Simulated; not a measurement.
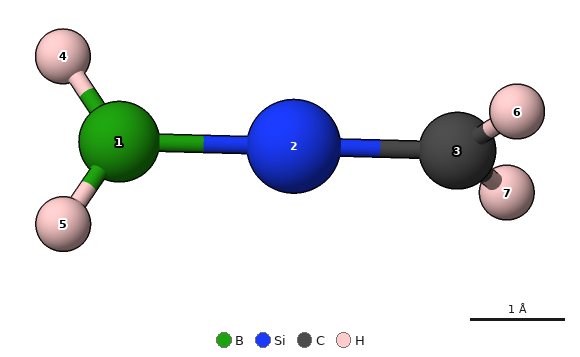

Starting structure of CH$_{4}$BSi (multiplicity 2). A ball-and-stick model, seen at a tilt.

The run was meant to prepare an end point of a later path (hydrogen shift) calculation, from a guessed geometry; whether the relaxed structure still is that end point isn't judged here.

Theory: UKS PBE0-D4/cc-pVDZ.

The input:
```yaml
crystal:
  periodic: [false, false, false]
  atoms:
    - { symbol: B, position_ang: [-1.45375, 0.49068, -0.96862] }
    - { symbol: Si, position_ang: [0.04458, -0.01473, 0.02794] }
    - { symbol: C, position_ang: [1.44925, -0.48834, 0.96414] }
    - { symbol: H, position_ang: [-2.37994, -0.23455, -1.07242] }
    - { symbol: H, position_ang: [-1.49274, 1.54176, -1.50551] }
    - { symbol: H, position_ang: [2.28504, -1.02106, 0.53595] }
    - { symbol: H, position_ang: [1.54757, -0.27376, 2.01851] }
magnetization:
  spin_polarized: true
  initial_magnetization: 1
basis:
  gaussian: { orbitals: cc-pVDZ }
hamiltonian:
  xc: pbe0
  dispersion: d4
relax:
  f_tol: 0.02
  max_steps: 50
output:
  orbitals: {}
```

Command:
```bash
dft run input.yaml --threads 2 --pin off --max-ram 3072MiB --backend cpu --events-out ev --progress --plain --runs-dir out
```

Question: Predict the outcome.

Answer: The largest move after the best rigid fit is that of H5, 0.058 Å. By element the largest moves are H 0.058 Å, Si 0.033 Å, C 0.017 Å, B 0.013 Å. Some distances before and after: Si2–C3 1.753 → 1.703 Å, B1–Si2 1.869 → 1.914 Å, B1–H4 1.181 → 1.203 Å, C3–H6 1.080 → 1.094 Å. Bond angles that change, for instance: H4–B1–H5 118.7° → 124.5°, Si2–B1–H4 120.6° → 117.8°, H6–C3–H7 114.5° → 117.1°. Over 4 accepted moves (5 points after the start) the energy falls by 9.42 kJ/mol. Largest force component: 1.9 eV/Å at the start, 0.011 eV/Å at the end. The line search rejected the trial step at point 2 of the run, counted from 0.

Step by step:

```
step  E − E(0), kJ/mol  largest force component, eV/Å      note
   0              0.00                         1.9376          
   1             -8.05                         0.8152          
   2              7.22                         1.6121  rejected
   3             -9.38                         0.1044          
   4             -9.39                         0.1019          
   5             -9.42                         0.0111
```

The structure at the end:

```xyz
7

B    -1.4641    0.4939   -0.9750
Si    0.0696   -0.0247    0.0467
C     1.4351   -0.4841    0.9556
H    -2.3801   -0.2834   -1.0447
H    -1.4454    1.5751   -1.5034
H     2.2723   -1.0185    0.4979
H     1.5126   -0.2584    2.0229
```

The end point in the same view:

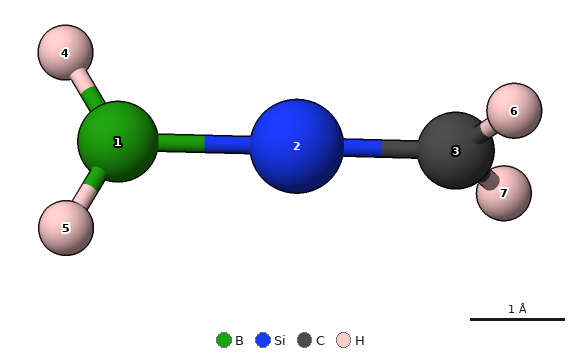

Run time: the PBE0-D4/cc-pVDZ relaxation behind this (7 atoms in its input) took 13 s of wall time on 2 threads of Arm Neoverse V1, with a peak memory of 0.15 GiB. The host was shared, and the program was a development build.
